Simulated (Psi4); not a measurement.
# Run report: CH₃ClSi, property calculation

CH₃ClSi, SMILES C[Si]Cl, computed with wB97X-D/cc-pVDZ, RKS (Psi4 1.11).

The geometry comes from this level: PBE0-D4/def2-TZVP.

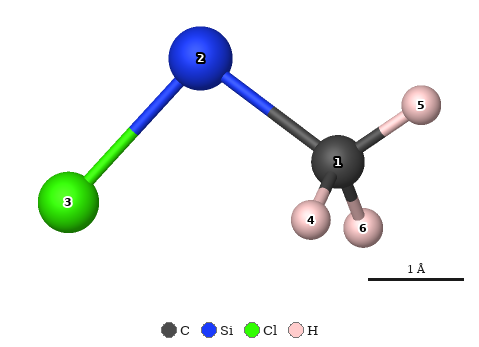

*The input geometry (ball-and-stick view, seen at a tilt; atoms are numbered from 1 in the order of the input).*

Bond lengths as drawn: Cl–Si 2.09 Å, C–H 1.09 to 1.10 Å and C–Si 1.89 Å.

Input (input.in)
```
memory 1600 mb

molecule system {
  0 1
  C     -0.420900     0.376200    -0.177100
  Si     0.228200    -0.642100     1.273100
  Cl     1.857700    -1.533900     0.308500
  H      0.353800     1.065800    -0.531400
  H     -1.308700     0.949900     0.100100
  H     -0.668100    -0.280000    -1.019400
  symmetry c1
}

set {
  basis cc-pVDZ
  puream true
  scf_type pk
  dft_radial_points 99
  dft_spherical_points 590
}

e, wfn = energy("wb97x-d", return_wfn=True)
oeprop(wfn, "DIPOLE", "QUADRUPOLE", "MULLIKEN_CHARGES", "LOWDIN_CHARGES")
```

Machine: 1 thread of AMD EPYC (Zen 5), 16 GiB of memory available, shared host.

Launch command:
```bash
psi4 -n 1 input.in input.out
```

Output
```
Psi4 1.11 release

   => Loading Basis Set <=

    Name: CC-PVDZ
    Role: ORBITAL
    Keyword: BASIS

   => WB97X-D: Empirical Dispersion <=

    Chai and Head-Gordon Dispersion Correction

        s6 =       1.000000

         ---------------------------------------------------------
                                   SCF
                              RKS Reference
                        1 Threads,   1525 MiB Core
         ---------------------------------------------------------

  ==> Geometry <==

    Molecular point group: c1
    Full point group: C1

    Geometry (in Angstrom), charge = 0, multiplicity = 1:

       Center              X                  Y                   Z               Mass
    ------------   -----------------  -----------------  -----------------  -----------------
         C           -1.250194480301     1.214210140328    -0.726266011994    12.000000000000
         SI          -0.601094480301     0.195910140328     0.723933988006    27.976926534650
         CL           1.028405519699    -0.695889859672    -0.240666011994    34.968852682000
         H           -0.475494480301     1.903810140328    -1.080566011994     1.007825032230
         H           -2.137994480301     1.787910140328    -0.449066011994     1.007825032230
         H           -1.497394480301     0.558010140328    -1.568566011994     1.007825032230

  Running in c1 symmetry.

  Rotational constants: A =      0.55321  B =      0.14814  C =      0.11943 [cm^-1]
  Rotational constants: A =  16584.70226  B =   4441.20155  C =   3580.48755 [MHz]
  Nuclear repulsion =  128.153233316674090

  Charge       = 0
  Multiplicity = 1
  Electrons    = 40
  Nalpha       = 20
  Nbeta        = 20

  ==> Algorithm <==

  SCF Algorithm Type is PK.
  DIIS enabled.
  MOM disabled.
  Fractional occupation disabled.
  Guess Type is SAD.
  Energy threshold   = 1.00e-06
  Density threshold  = 1.00e-06
  Integral threshold = 1.00e-12

  ==> Primary Basis <==

  Basis Set: CC-PVDZ
    Blend: CC-PVDZ
    Number of shells: 31
    Number of basis functions: 65
    Number of Cartesian functions: 68
    Spherical Harmonics?: true
    Max angular momentum: 2

  ==> DFT Potential <==

   => LibXC <=

    Version 7.1.2

   => Composite Functional: WB97X-D <=

    wB97X-D Hyb-GGA Exchange-Correlation Functional

    Deriv               =              1
    GGA                 =           TRUE
    Meta                =          FALSE

    Exchange Hybrid     =           TRUE
    MP2 Hybrid          =          FALSE

   => Exchange-Correlation Functionals <=

    1.0000   wB97X-D range-separated functional

   => Exact (HF) Exchange <=

    0.7780            HF,LR [omega = 0.2000]
    0.2220               HF

   => LibXC Density Thresholds  <==

    XC_HYB_GGA_XC_WB97X_D:  1.00E-14

   => Molecular Quadrature <=

    Radial Scheme          =       TREUTLER
    Pruning Scheme         =           NONE
    Nuclear Scheme         =       TREUTLER

    Blocking Scheme        =         OCTREE
    BS radius alpha        =              1
    Pruning alpha          =              1
    Radial Points          =             99
    Spherical Points       =            590
    Total Points           =         330768
    Total Blocks           =           2419
    Max Points             =            256
    Max Functions          =             65
    Weights Tolerance      =       1.00E-15

  ==> Integral Setup <==

  Using in-core PK algorithm.
   Calculation information:
      Number of atoms:                   6
      Number of AO shells:              31
      Number of primitives:            137
      Number of atomic orbitals:        68
      Number of basis functions:        65

      Integral cutoff                 1.00e-12
      Number of threads:                 1

  Performing in-core PK
  Using 6904755 doubles for integral storage.
  We computed 122067 shell quartets total.
  Whereas there are 123256 unique shell quartets.

  Computing range-separated integrals for PK
  We computed 122067 wK shell quartets total.
  Whereas there are 123256 wK unique shell quartets.

  ==> DiskJK: Disk-Based J/K Matrices <==

    J tasked:                  Yes
    K tasked:                  Yes
    wK tasked:                 Yes
    Omega:               2.000E-01
    Memory [MiB]:              557
    Schwarz Cutoff:          1E-12

  Cached 100.0% of DFT collocation blocks in 0.573 [GiB].

  Minimum eigenvalue in the overlap matrix is 1.3602542926E-02.
  Reciprocal condition number of the overlap matrix is 2.7191620985E-03.
    Using symmetric orthogonalization.

  ==> Pre-Iterations <==

  SCF Guess: Superposition of Atomic Densities via on-the-fly atomic UHF (no occupation information).

   -------------------------
    Irrep   Nso     Nmo
   -------------------------
     A         65      65
   -------------------------
    Total      65      65
   -------------------------

  ==> Iterations <==

                        Total Energy        Delta E     RMS |[F,P]|

   @RKS iter SAD:  -789.03997484937770   -7.89040e+02   0.00000e+00
   @RKS iter   1:  -789.46631385963531   -4.26339e-01   7.55838e-03 ADIIS/DIIS
   @RKS iter   2:  -789.51533132711143   -4.90175e-02   5.85393e-03 ADIIS/DIIS
   @RKS iter   3:  -789.59381652212892   -7.84852e-02   3.74231e-04 ADIIS/DIIS
   @RKS iter   4:  -789.59425305300965   -4.36531e-04   1.41486e-04 ADIIS/DIIS
   @RKS iter   5:  -789.59431061344037   -5.75604e-05   3.57116e-05 DIIS
   @RKS iter   6:  -789.59431533147995   -4.71804e-06   9.93761e-06 DIIS
   @RKS iter   7:  -789.59431571796097   -3.86481e-07   2.04242e-06 DIIS
   @RKS iter   8:  -789.59431575049780   -3.25368e-08   5.28057e-07 DIIS
  Energy and wave function converged.

  ==> Post-Iterations <==

   Electrons on quadrature grid:
      Ntotal   =   39.9999996790 ; deviation = -3.210e-07

    Orbital Energies [Eh]
    ---------------------

    Doubly Occupied:

       1A   -101.701180     2A    -66.332542     3A    -10.291563
       4A     -9.574980     5A     -7.318698     6A     -7.315158
       7A     -7.312927     8A     -5.438352     9A     -3.786495
      10A     -3.782417    11A     -3.776229    12A     -0.919723
      13A     -0.807502    14A     -0.572119    15A     -0.507176
      16A     -0.502138    17A     -0.444537    18A     -0.418147
      19A     -0.406176    20A     -0.311074

    Virtual:

      21A     -0.026571    22A      0.086463    23A      0.135094
      24A      0.188625    25A      0.196559    26A      0.200351
      27A      0.329085    28A      0.371251    29A      0.374751
      30A      0.390352    31A      0.405704    32A      0.433580
      33A      0.445963    34A      0.489286    35A      0.568772
      36A      0.585587    37A      0.613601    38A      0.663963
      39A      0.695577    40A      0.712232    41A      0.734581
      42A      0.736765    43A      0.784961    44A      0.827264
      45A      0.829449    46A      0.858939    47A      0.918308
      48A      0.939053    49A      0.976350    50A      1.146956
      51A      1.161851    52A      1.200964    53A      1.335262
      54A      1.489325    55A      1.688207    56A      1.708632
      57A      1.730726    58A      1.770271    59A      1.796083
      60A      2.024780    61A      2.184634    62A      2.206883
      63A      2.496717    64A      2.521276    65A      2.540574

    Final Occupation by Irrep:
              A
    DOCC [    20 ]
    NA   [    20 ]
    NB   [    20 ]

  @RKS Final Energy:  -789.59431575049780

   => Energetics <=

    Nuclear Repulsion Energy =            128.1532333166740898
    One-Electron Energy =               -1344.8122036162621953
    Two-Electron Energy =                 467.3353281114560218
    DFT Exchange-Correlation Energy =     -40.2695214924366525
    Empirical Dispersion Energy =          -0.0011520699289519
    VV10 Nonlocal Energy =                  0.0000000000000000
    Total Energy =                       -789.5943157504977989

Computation Completed

Properties will be evaluated at   0.000000,   0.000000,   0.000000 [a0]

Properties computed using the SCF density matrix

 Multipole Moments:

 ------------------------------------------------------------------------------------
     Multipole            Electronic (a.u.)      Nuclear  (a.u.)        Total (a.u.)
 ------------------------------------------------------------------------------------

 L = 1.  Multiply by 2.5417464519 to convert [e a0] to [Debye]
 Dipole X            :          4.2572494           -4.8083688           -0.5511194
 Dipole Y            :         -4.1284825            4.6253043            0.4968217
 Dipole Z            :          2.4547497           -2.6683698           -0.2136201
 Magnitude           :                                                    0.7721386

 ------------------------------------------------------------------------------------

	total time  =          9 seconds =       0.15 minutes

Properties will be evaluated at   0.000000,   0.000000,   0.000000 [a0]
OEProp: No title given, name of density matrix used for the following properties is 'SCF density'

 Multipole Moments:

 ------------------------------------------------------------------------------------
     Multipole            Electronic (a.u.)      Nuclear  (a.u.)        Total (a.u.)
 ------------------------------------------------------------------------------------

 L = 1.  Multiply by 2.5417464519 to convert [e a0] to [Debye]
 Dipole X            :          4.2572494           -4.8083688           -0.5511194
 Dipole Y            :         -4.1284825            4.6253043            0.4968217
 Dipole Z            :          2.4547497           -2.6683698           -0.2136201
 Magnitude           :                                                    0.7721386

 L = 2.  Multiply by 1.3450342976 to convert [e a0^2] to [Debye ang]
 Quadrupole XX       :       -164.7954895          140.8968329          -23.8986567
 Quadrupole XY       :        102.3881226         -101.7259349            0.6621878
 Quadrupole XZ       :          4.5781675           -3.6752257            0.9029419
 Quadrupole YY       :       -111.6519217           88.3771603          -23.2747614
 Quadrupole YZ       :         15.4501364          -14.9760514            0.4740850
 Quadrupole ZZ       :        -80.5099103           54.6952307          -25.8146796
 Traceless XX        :        -45.8097157           46.2404249            0.4307092
 Traceless YY        :          7.3338521           -6.2792476            1.0546045
 Traceless ZZ        :         38.4758636          -39.9611773           -1.4853137

 ------------------------------------------------------------------------------------
  Mulliken Charges: (a.u.)
   Center  Symbol    Alpha    Beta     Spin     Total
       1     C     3.14049  3.14049  0.00000 -0.28097
       2    SI     6.84495  6.84495  0.00000  0.31009
       3    CL     8.62394  8.62394  0.00000 -0.24788
       4     H     0.46180  0.46180  0.00000  0.07641
       5     H     0.46702  0.46702  0.00000  0.06596
       6     H     0.46180  0.46180  0.00000  0.07640

   Total alpha = 20.00000, Total beta = 20.00000, Total charge =  0.00000

  Lowdin Charges: (a.u.)
   Center  Symbol    Alpha    Beta     Spin     Total
       1     C     3.13076  3.13076  0.00000 -0.26152
       2    SI     6.90613  6.90613  0.00000  0.18774
       3    CL     8.52835  8.52835  0.00000 -0.05670
       4     H     0.47630  0.47630  0.00000  0.04740
       5     H     0.48213  0.48213  0.00000  0.03574
       6     H     0.47633  0.47633  0.00000  0.04734

  Total alpha = 20.00000, Total beta = 20.00000, Total charge =  0.00000

    Psi4 run time: 0:00:08.36
```

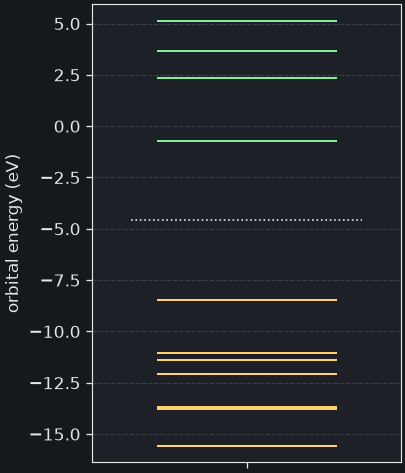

*Orbital energies near the frontier; the dotted line parts filled from empty levels, and levels within 0.02 eV of each other stand side by side.*

Highest filled −8.46 eV, lowest empty −0.72 eV, 7.74 eV apart.

Key numbers

```tsv
quantity	value
outcome	converged
total energy	−789.594316 hartree
dispersion energy	−0.001152 hartree
basis functions	65
HOMO	−8.46 eV
LUMO	−0.72 eV
dipole moment	1.96 D
wall time	9.9 s
peak memory	0.95 GiB
```
